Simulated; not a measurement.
Run report: CaC2, single-point calculation

The run: single-point calculation of CaC2 (6 atoms in the cell). Method and program: DFT PBE, scalar-relativistic, plane waves, PAW, spin-polarised.

The structure was made by swapping elements on the sites of another compound; it need not be a known phase. It belongs to a series of runs on one base structure; here: tetragonal zirconia type (P4_2/nmc, No. 137). Figures and captions count atoms from 1; the log counts them from 0 in places.

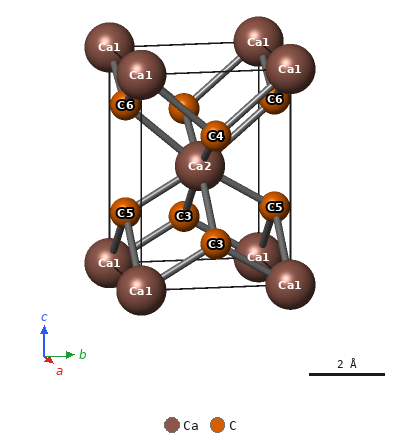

**Figure 1.** The input geometry (ball-and-stick view of the cell of the calculation, seen slightly off an axis; atoms are numbered from 1 in the order of the input). Near neighbours in the crystal (not all of them lie inside the picture): Ca has 8 C at 2.39 to 2.71 Å; C has 4 Ca at 2.39 to 2.71 Å.

Input:
```yaml
crystal:
  lattice:
    - [4.1189210323, 0.0, 0.0]
    - [0.0, 4.1189210323, 0.0]
    - [0.0, 0.0, 5.9296610729]
  atoms:
    - { symbol: Ca, position: [0.0, 0.0, 0.0] }
    - { symbol: Ca, position: [0.5, 0.5, 0.5] }
    - { symbol: C, position: [0.0, 0.5, 0.203], spin: 1.0 }
    - { symbol: C, position: [0.0, 0.5, 0.703], spin: 1.0 }
    - { symbol: C, position: [0.5, 0.0, 0.297], spin: 1.0 }
    - { symbol: C, position: [0.5, 0.0, 0.797], spin: 1.0 }
basis:
  ecutwfc: 420
kpoints:
  mp_grid: { grid: [4, 4, 4] }
hamiltonian:
  xc: pbe
scf:
  occupations: { method: gaussian, width: 0.1 }
  lower_state_search: "off"
output:
  forces: true
  stress: true
  eigenvalues: true
  populations: true
magnetization:
  spin_polarized: true
```

Command:
```bash
dft run input.yaml --threads 1 --pin off --max-ram 2560MiB --backend cpu --events-out ev --progress --plain --runs-dir out
```

What the program printed:
```
Engine: dft, aarch64-unknown-linux-gnu
Pseudopotentials: kind: paw
Pseudopotential: Ca, paw, valence charge 10, recommended cutoff 420 eV (normal), Ca.paw
Pseudopotential: C, paw, valence charge 4, recommended cutoff 420 eV (normal), C.paw
Functional definition: PBE
  parameter kappa = 0.804
  parameter beta = 0.06672455060314922
  exchange = pbe_x(kappa = kappa, mu = beta*pi^2/3)
  correlation = pbe_c(beta = beta)
Crystal: 6 atoms, lattice volume = 100.600 Å³
Basis set: ecut = 420 eV, 1939 PW (Γ), exchange–correlation on 60×60×80 points (8 copies of the dense FFT grid, shifted against one another)
Bands: 26, of which v1, the nominal top of the filled ones, is band 18 counted from 1 (17 counted from 0)
Symmetry: 16 space group operations
Space group: P42/nmc (ITA 137), of the structure as read, at distance tolerance 4.7e-5 Å
Magnetic group: BNS 137.507 (UNI 1167), of the structure as read, at distance tolerance 4.7e-5 Å
k-points: 18 of 64
Non-local potential: Ca, projectors of the file, l = 0: 3, l = 1: 2, l = 2: 2
Non-local potential: C, projectors of the file, l = 0: 2, l = 1: 2, l = 2: 1
PAW form: soft (Blöchl's): semilocal exchange-correlation on the pseudo side does not see the compensation charge
PAW one-centre angular grid: Ca, 110 points (default); XC on 64 Gauss nodes
PAW one-centre angular grid: C, 110 points (default); XC on 64 Gauss nodes
Initial density: superposition of atomic densities (chi_scale 0.1, normalization cell, long waves kept (reshape's long-wave potential 0.00 eV rms))
Starting moments: Σ|m| = 4 μB on 4 of 6 sites
Initial wavefunctions: pseudopotential atomic-orbital guess
Functional: x = pbe(κ = 0.804, μ = 0.2195149727645171), c = pbe(β = 0.06672455060314922)
SCF iter   1: F=—  HF=-4622.298107 eV  |F-HF|=—  |Δ(HF+E_count)|=         —  Δρ=3.75e-2 (↑3.75e-2 ↓2.44e-2)  dr2=3.80e0  dr2_m=3.61e-1  M=1.833 μB ∫|m|=1.841 μB  β_m=0.30  ethr=3.10e-3  ⟨swp⟩=8.0  Hψ=4920  notcnv=0
preconditioner: auto → Kerker (q_TF=auto, 2.299 Å⁻¹)  [metal: Δε(μ)=0.093 eV  Ē_g=6.221 eV  σ=0.100 eV  W_gap=0.47  n_scr=20 (ndim 8)  ℏωp=16.6 eV  f_vac=0.000  D(μ)=3.06/eV (n_scr^D=20)]
spin=Collinear: Kerker preconditioning applied to the charge; magnetization (m = ρ↑ − ρ↓) channel mixes plain (no charge-response kernel on spin).
SCF iter   2: F=—  HF=-4621.707694 eV  |F-HF|=—  |Δ(HF+E_count)|=   5.90e-1  Δρ=2.60e-2 (↑2.60e-2 ↓1.79e-2)  dr2=1.75e0  dr2_m=2.22e-1  M=1.678 μB ∫|m|=1.682 μB  β_m=0.30  ethr=3.10e-3  ⟨swp⟩=2.7  Hψ=1827  notcnv=0  defer=62
SCF iter   3: F=—  HF=-4621.217635 eV  |F-HF|=—  |Δ(HF+E_count)|=   4.90e-1  Δρ=1.43e-2 (↑1.12e-2 ↓1.43e-2)  dr2=1.75e-1  dr2_m=1.24e-1  M=1.577 μB ∫|m|=1.580 μB  β_m=0.30  ethr=3.10e-3  ⟨swp⟩=2.8  Hψ=1757  notcnv=0  defer=62
SCF iter   4: F=—  HF=-4621.241217 eV  |F-HF|=—  |Δ(HF+E_count)|=   2.36e-2  Δρ=1.17e-2 (↑9.24e-3 ↓1.17e-2)  dr2=3.78e-2  dr2_m=9.32e-2  M=1.388 μB ∫|m|=1.391 μB  β_m=0.30  ethr=4.85e-4  ⟨swp⟩=2.7  Hψ=1638  notcnv=0  defer=62
SCF iter   5: F=—  HF=-4621.286859 eV  |F-HF|=—  |Δ(HF+E_count)|=   4.56e-2  Δρ=9.61e-3 (↑9.61e-3 ↓9.13e-3)  dr2=7.30e-3  dr2_m=7.90e-2  M=1.172 μB ∫|m|=1.176 μB  β_m=0.30  ethr=1.05e-4  ⟨swp⟩=2.4  Hψ=1475  notcnv=0  defer=62
SCF iter   6: F=—  HF=-4621.333322 eV  |F-HF|=—  |Δ(HF+E_count)|=   4.65e-2  Δρ=8.57e-3 (↑8.57e-3 ↓8.27e-3)  dr2=1.71e-3  dr2_m=6.51e-2  M=0.981 μB ∫|m|=0.986 μB  β_m=0.30  ethr=2.03e-5  ⟨swp⟩=2.0  Hψ=1557  notcnv=0  defer=62
SCF iter   7: F=—  HF=-4621.366089 eV  |F-HF|=—  |Δ(HF+E_count)|=   3.28e-2  Δρ=7.54e-3 (↑7.43e-3 ↓7.54e-3)  dr2=4.43e-4  dr2_m=5.15e-2  M=0.828 μB ∫|m|=0.833 μB  β_m=0.30  ethr=4.74e-6  ⟨swp⟩=2.1  Hψ=1452  notcnv=0  defer=62
SCF iter   8: F=—  HF=-4621.391156 eV  |F-HF|=—  |Δ(HF+E_count)|=   2.51e-2  Δρ=6.58e-3 (↑6.50e-3 ↓6.58e-3)  dr2=9.27e-5  dr2_m=3.94e-2  M=0.705 μB ∫|m|=0.710 μB  β_m=0.30  ethr=1.23e-6  ⟨swp⟩=3.0  Hψ=1703  notcnv=0  defer=62
SCF iter   9: F=—  HF=-4621.409554 eV  |F-HF|=—  |Δ(HF+E_count)|=   1.84e-2  Δρ=5.59e-3 (↑5.59e-3 ↓5.54e-3)  dr2=3.09e-5  dr2_m=2.86e-2  M=0.617 μB ∫|m|=0.622 μB  β_m=0.30  ethr=2.58e-7  ⟨swp⟩=2.8  Hψ=1846  notcnv=0  defer=62
SCF iter  10: F=—  HF=-4621.422520 eV  |F-HF|=—  |Δ(HF+E_count)|=   1.30e-2  Δρ=4.62e-3 (↑4.62e-3 ↓4.57e-3)  dr2=1.78e-5  dr2_m=1.95e-2  M=0.558 μB ∫|m|=0.562 μB  β_m=0.30  ethr=8.57e-8  ⟨swp⟩=3.2  Hψ=1768  notcnv=0  defer=62
Mixer restart at iter 10: flushing history
spin-set hold released at iteration 10 (site moments contracting): the magnetisation degrees of freedom join the quasi-Newton model from the next iteration; the mixer history was flushed
SCF iter  11: F=—  HF=-4621.431212 eV  |F-HF|=—  |Δ(HF+E_count)|=   8.69e-3  Δρ=3.80e-3 (↑3.80e-3 ↓3.74e-3)  dr2=1.25e-5  dr2_m=1.31e-2  M=0.513 μB ∫|m|=0.516 μB  β_m=0.48  ethr=4.95e-8  ⟨swp⟩=3.1  Hψ=1734  notcnv=0  defer=62
SCF iter  12: F=—  HF=-4621.448222 eV  |F-HF|=—  |Δ(HF+E_count)|=   1.70e-2  Δρ=1.43e-3 (↑1.43e-3 ↓1.40e-3)  dr2=4.98e-5  dr2_m=1.82e-3  M=0.319 μB ∫|m|=0.320 μB  β_m=0.82  ethr=3.46e-8  ⟨swp⟩=3.4  Hψ=1989  notcnv=0  defer=62
SCF iter  13: F=—  HF=-4621.451493 eV  |F-HF|=—  |Δ(HF+E_count)|=   3.27e-3  Δρ=5.36e-4 (↑5.08e-4 ↓5.36e-4)  dr2=9.53e-6  dr2_m=2.49e-4  M=0.168 μB ∫|m|=0.168 μB  β_m=0.91  ethr=3.46e-8  ⟨swp⟩=3.0  Hψ=2007  notcnv=0  defer=62
SCF iter  14: F=—  HF=-4621.452238 eV  |F-HF|=—  |Δ(HF+E_count)|=   7.45e-4  Δρ=2.55e-4 (↑2.55e-4 ↓2.42e-4)  dr2=3.37e-7  dr2_m=5.67e-5  M=0.072 μB ∫|m|=0.073 μB  β_m=0.96  ethr=2.65e-8  ⟨swp⟩=3.0  Hψ=1828  notcnv=0  defer=62
SCF iter  15: F=—  HF=-4621.452485 eV  |F-HF|=—  |Δ(HF+E_count)|=   2.48e-4  Δρ=8.22e-5 (↑7.04e-5 ↓8.22e-5)  dr2=1.51e-7  dr2_m=5.30e-6  M=0.022 μB ∫|m|=0.022 μB  β_m=0.98  ethr=9.35e-10  ⟨swp⟩=3.6  Hψ=2060  notcnv=0  defer=62
SCF iter  16: F=—  HF=-4621.452510 eV  |F-HF|=—  |Δ(HF+E_count)|=   2.44e-5  Δρ=3.32e-5 (↑3.32e-5 ↓2.16e-5)  dr2=1.75e-7  dr2_m=6.61e-7  M=-0.003 μB ∫|m|=0.004 μB  β_m=0.99  ethr=2.78e-10  ⟨swp⟩=12.0  Hψ=5434  notcnv=0
iter 17 did not close the SCF: its close was put off for a magnetic moment that had not settled (scf_convergence_deferred on its scf_iter line)
SCF iter  17: F=-4621.452512 eV  HF=-4621.452512 eV  |F-HF|=9.82e-8  |Δ(HF+E_count)|=   2.21e-6  Δρ=1.42e-5 (↑4.64e-6 ↓1.42e-5)  dr2=5.06e-8  dr2_m=7.87e-8  M=0.001 μB ∫|m|=0.002 μB  β_m=0.99  ethr=2.78e-10  ⟨swp⟩=2.9  Hψ=3863  notcnv=0
iter 18 did not close the SCF: its close was put off for a magnetic moment that had not settled (scf_convergence_deferred on its scf_iter line)
SCF iter  18: F=-4621.452512 eV  HF=-4621.452512 eV  |F-HF|=4.91e-8  |Δ(HF+E_count)|=   1.21e-7  Δρ=7.79e-6 (↑7.79e-6 ↓7.36e-6)  dr2=7.42e-10  dr2_m=5.25e-8  M=-0.002 μB ∫|m|=0.002 μB  β_m=1.00  ethr=1.41e-10  ⟨swp⟩=2.3  Hψ=3451  notcnv=0
iter 19 did not close the SCF: its close was put off for a magnetic moment that had not settled (scf_convergence_deferred on its scf_iter line)
SCF iter  19: F=-4621.452512 eV  HF=-4621.452512 eV  |F-HF|=2.53e-9  |Δ(HF+E_count)|=   1.94e-7  Δρ=2.02e-6 (↑1.63e-6 ↓2.02e-6)  dr2=1.13e-9  dr2_m=2.71e-9  M=-0.001 μB ∫|m|=0.001 μB  β_m=1.00  ethr=2.06e-12  ⟨swp⟩=1.1  Hψ=3057  notcnv=0
iter 20 did not close the SCF: its close was put off for a magnetic moment that had not settled (scf_convergence_deferred on its scf_iter line)
SCF iter  20: F=-4621.452512 eV  HF=-4621.452512 eV  |F-HF|=1.05e-10  |Δ(HF+E_count)|=   1.06e-8  Δρ=3.85e-7 (↑3.17e-7 ↓3.85e-7)  dr2=1.21e-10  dr2_m=7.62e-11  M=-0.000 μB ∫|m|=0.000 μB  β_m=1.00  ethr=2.06e-12  ⟨swp⟩=1.0  Hψ=2778  notcnv=0
SCF iter  21: F=-4621.452512 eV  HF=-4621.452512 eV  |F-HF|=2.73e-12  |Δ(HF+E_count)|=  3.61e-10  Δρ=3.75e-8 (↑3.75e-8 ↓3.13e-8)  dr2=3.33e-12  dr2_m=4.54e-13  M=-0.000 μB ∫|m|=0.000 μB  ethr=1.00e-12  ⟨swp⟩=1.0  Hψ=2314  notcnv=0
WARN: the starting moments were not kept: the SCF closed with an absolute magnetisation of 2.7e-6 μB, where they sum to 4 μB in size (4 sites). That is at most 0.1 of that sum. Measured as dr2_m measures the in/out step, that magnetisation stands 8.0e-13 eV from none, at or under the dr2_threshold of 1.0e-7 eV: it is no larger than a step whose dr2_m would equal this threshold. The system may hold no moment; this SCF shows only that its start led to no more than that. To try another start: raise the starting moments (crystal.atoms[].spin, magnetization.per_species, magnetization.initial_magnetization, or on a non-collinear deck that types none of these the spinor_matrix: blocks that start its atoms; where the total moment is fixed, keep their sum and leave initial_magnetization as it is; typed ones take the place of any that the run laid by itself, positive ones on a crystal's lanthanoids without a Hubbard term where scf.initial_density.shell_occupations: [] is typed) or, if the notice of its spin-set hold's release reads "site moments contracting" or "site moments show no strong build", lengthen the hold (scf.mixing.spin_hold: { on: { confirm: 4 } }). Each may lead to a state that holds a moment. A second SCF, from the converged charge density, with the starting moments and any scf.initial_density.shell_occupations laid on it anew, would have followed, and was not run: the deck does not ask for one (magnetization.retry_lost_moments is false, the default). To let it run, set magnetization.retry_lost_moments: true and run the deck again, where that key's refused combinations let it; where memory then withholds it, that run's warning says so.
SCF 1 converged in 21 iterations: F = -4621.452512 eV  dr2 = 3.33e-12
  greatest PAW one-centre occupation: 0.996 electrons in one spin orbital (limit 2), on the Ca atom at site 1 (counted from 0), in its partial waves of l = 0
```

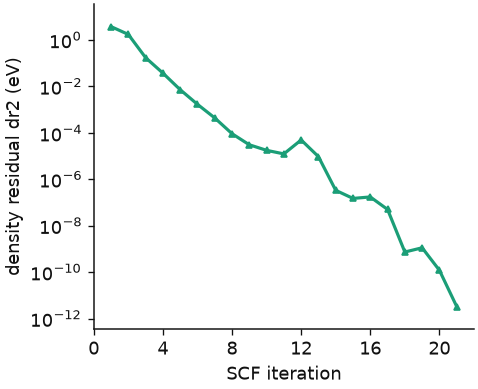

**Figure 2.** Convergence of the self-consistent field: density residual dr2 against the SCF iteration. The residual comes down, with one marked jump up, by a factor of about 4, at step 12.

```
SCF converged after 21 iterations
Magnetization: -0.0000 μB (18.0000 up, 18.0000 down)
Absolute magnetization: 0.0000 μB (∫|ρ↑−ρ↓|, with the PAW one-centre terms)
Spin contamination: 0.0000 ħ² per cell (⟨S²⟩ above its minimum at these occupations)
Per-site moments (μB) at R_I (Å): [(-5.106575446440218e-8, 0.9839938569927119), (-5.1065754482023134e-8, 0.9839938569927119), (-4.868007350798723e-7, 0.983993856992712), (-4.86800735031708e-7, 0.9839938569927119), (-4.868007351021055e-7, 0.983993856992712), (-4.868007350402545e-7, 0.9839938569927119)]
Free energy (F): -4621.452512 eV
Harris-Foulkes:  -4621.452512 eV  (|F-HF|=2.73e-12)
Internal energy: -4621.425844 eV  (E = F + TS)
E sigma→0 (E₀):  -4621.439178 eV
Entropy (-TS):   -0.026668 eV (-4.445 meV/atom)
Fermi energy:    4.843926 eV
--- Per-component energies (eV) ---
  E_band       = -295.779772
  E_kinetic    = 866.603684
  E_local      = -1879.013441  (includes V_loc(G=0)·N_el)
  E_nonlocal   = 241.161112
  E_hartree    = 592.921883
  E_xc         = -453.664583
  E_vxc        = -562.923202  (∫ρ·V_xc dr)
  E_paw        = -2107.174168  (= ΣΔE_a)
  E_vpaw       = -147.451664  (= ΣTr[D̂ρ^β])
  E_aug_tail   = -0.000004  (compensation charges beyond the density's cutoff)
  E_ewald      = -1882.260328
  E_smearing   = -0.026668  (= −TS)
  E_closure    = -0.000000  (closes the sum)
  Σ components = -4621.452512   (vs F -4621.452512, Δ=0.00e0)
--- Forces (eV/Å), atoms counted from 1 ---
  atom   1  Ca     0.00000000     0.00000000    -0.00000000
  atom   2  Ca     0.00000000     0.00000000     0.00000000
  atom   3  C     -0.00000000     0.00000000     1.34551063
  atom   4  C      0.00000000     0.00000000     1.34551063
  atom   5  C     -0.00000000     0.00000000    -1.34551063
  atom   6  C      0.00000000     0.00000000    -1.34551063
  max |Σ_I F_I| component: 4.44e-16 eV/Å
--- Stress (GPa, compression-positive) ---
       -2.252528       0.000000       0.000000
        0.000000      -2.252528       0.000000
        0.000000       0.000000      -5.342800
  P = ⅓ Tr σ = -3.2826 GPa (-32.826 kbar)
--- Band table (eV; the first three rows and the last of 36) ---
  k-point 0 ↑: bands = ["-33.5747", "-33.5612", "-14.8242", "-14.7233", "-14.7233", "-14.6683", "-14.6683", "-14.6369", "-5.3803", "-3.5814", "-3.1977", "-2.0902", "2.2136", "3.1252", "3.3512", "3.3512", "3.8271", "3.8271", "6.1575", "6.1575", "6.7210", "6.7210", "6.7259", "6.7628", "10.5049", "10.6768"]
  k-point 1 ↑: bands = ["-33.5727", "-33.5632", "-14.7984", "-14.7153", "-14.7153", "-14.6764", "-14.6764", "-14.6660", "-5.1760", "-3.9410", "-3.0614", "-2.2747", "2.7132", "3.3819", "3.3819", "3.7127", "3.7390", "3.7390", "5.6501", "6.2389", "6.2389", "6.3721", "6.7607", "6.7607", "10.7546", "10.8021"]
  k-point 2 ↑: bands = ["-33.5679", "-33.5679", "-14.7339", "-14.7339", "-14.6974", "-14.6974", "-14.6944", "-14.6944", "-4.6256", "-4.6256", "-2.6968", "-2.6968", "3.4374", "3.4374", "3.6293", "3.6293", "4.0323", "4.0323", "5.0331", "5.0331", "6.3179", "6.3179", "6.8003", "6.8003", "11.1314", "11.1314"]
  k-point 17 ↓: bands = ["-33.5600", "-33.5600", "-14.8063", "-14.8063", "-14.8063", "-14.8063", "-14.6931", "-14.6931", "-3.3617", "-3.3617", "-3.3617", "-3.3617", "2.6615", "2.6615", "2.8191", "2.8191", "4.9586", "4.9586", "4.9586", "4.9586", "6.1962", "6.1962", "7.0042", "7.0042", "11.5739", "11.5739"]
--- Löwdin populations: 6 sites ---
  site symbol       q [e]    m [muB]
     0     Ca      8.3204    -0.0000
     1     Ca      8.3204    -0.0000
     2      C      4.7114    -0.0000
     3      C      4.7114    -0.0000
     4      C      4.7114    -0.0000
     5      C      4.7114    -0.0000
  spilling = 0.014266 (of n_electrons = 36.000000)
```

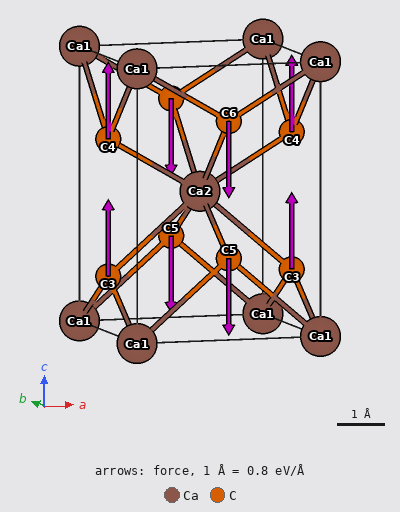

**Figure 3.** Forces on the atoms as pink arrows (ball-and-stick view of the cell of the calculation, seen slightly off an axis; atoms are numbered from 1 in the order of the input). The largest act on all 4 C atoms (1.35 eV/Å). The geometry is not a stationary point of this energy.

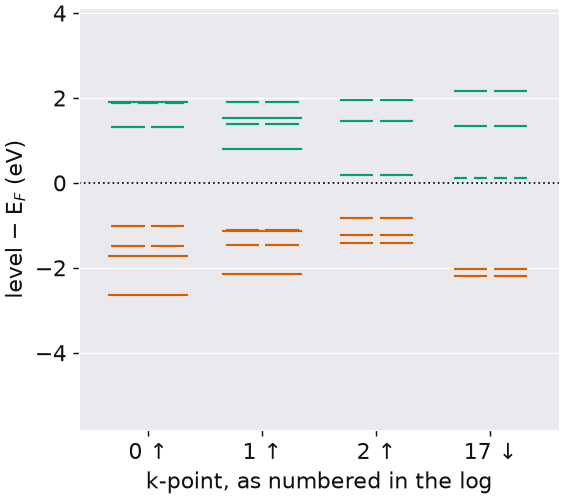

**Figure 4.** Kohn–Sham levels near the Fermi level (dotted) at the few k-points that the log prints; levels within 0.02 eV of each other stand side by side. The system is metallic on the full mesh.

Results in brief:

```csv
quantity,value
outcome,converged
space group (tolerance 0.01 Å),P4₂/nmc (137)
electrons treated,36
free energy,−4621.4525 eV
Fermi energy,4.844 eV
gap on the k-point mesh,none (metallic)
net moment of the cell,0.00 μB
integrated absolute moment,0.00 μB
pressure,−3.28 GPa
largest force (length of the vector),1.346 eV/Å
hardware,"1 thread of Arm Neoverse V2, 24 GiB of memory available, shared host"
wall time,12 s
peak memory,0.36 GiB
```

Warnings of the run: some starting moments were not kept.
